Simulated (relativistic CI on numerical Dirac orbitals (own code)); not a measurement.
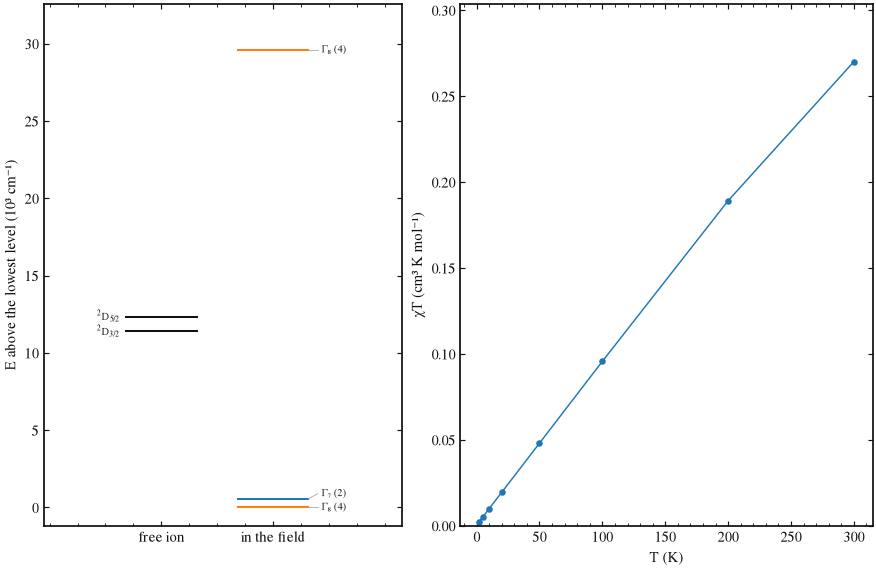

Cr⁵⁺ (3d) in a field of Oh symmetry with 10Dq = 29,400 cm⁻¹. Labels give the double-group representation and, in brackets, the degeneracy; the lowest 3 of 3 levels are drawn. The calculation used Dirac CI, KLI exchange-only orbitals, Breit term, model QED, valence Slater integrals scaled by 0.8 (in-house radial CI code). One open-shell configuration in a parametric field without covalency; powder susceptibility by Van Vleck's formula.

### Describe the ground state and the magnetism.

The free ion's lowest level is ²D₃/₂. The ground level is Γ₈, a quartet, with total spin S = 0.50 (from expectation values). The next level lies at 548 cm⁻¹ (Γ₇). The field lowers the ground state by 11,400 cm⁻¹ against the free ion. χT is close to 0 cm³ K mol⁻¹ at 2 K, 0.0481 at 50 K and 0.270 at 300 K, an effective moment of 1.47 μB at room temperature.
